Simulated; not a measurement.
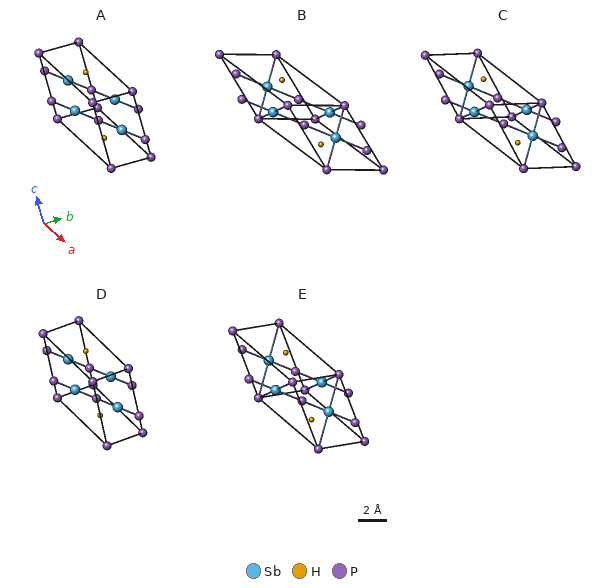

5 geometries from one relaxation of crystalline Sb$_{2}$P$_{3}$H (a generated structure, set up in I4/mmm) (coarse preliminary run), in shuffled order. Style: ball-and-stick. Shown: the cell of the calculation, slightly off an axis.

The calculation used DFT PBE, scalar-relativistic, plane waves, PAW. Settings: plane-wave cutoff 420 eV; k-point mesh 4 × 4 × 4; occupations gaussian; smearing width 0.1 eV; no spin polarisation; cell and atoms relaxed; force threshold 0.04 eV/Å; at most 70 steps.

Q: Order the frames from highest to lowest energy.

A: D, A, E, C, B. They are steps 0, 2, 5, 8, 15, at +4211 meV per atom, +1952 meV per atom, +541 meV per atom, +143 meV per atom relative to the last. After 13 accepted moves (15 points after the start) the energy has fallen by 4211 meV per atom. All forces vanish by symmetry, so only the cell relaxes. Pressure: 71.55 GPa at the start and −0.30 GPa at the end. The SCF was repeated twice at an unchanged geometry on a basis and grid sized afresh for the cell, which shifted the energy by 95.0 meV per atom at most. No atom moves by more than 0.005 Å relative to the cell. The volume changes by +1.5 %, with a = b = c 5.631 → 6.364 Å (+13.0 %), α 113.7° → 132.5°, β 113.7° → 132.5°, γ 101.3° → 69.4°. Among the contacts that change: P–Sb 1.784 → 2.615 Å, P–Sb 3.080 → 2.563 Å. New near contacts form: P–Sb (3.08 → 2.56 Å). The space group stays I4/mmm (No. 139).

The PBE cell relaxation behind this (6 atoms in its input) took 1.9 min (wall time) on one thread of Arm Neoverse N1, with a peak memory of 0.41 GiB. Launch command: `dft run input.yaml --threads 1 --pin off --max-ram 2560MiB --backend cpu --events-out ev --progress --plain --runs-dir out`. The host was shared with other jobs. The program was a development build.
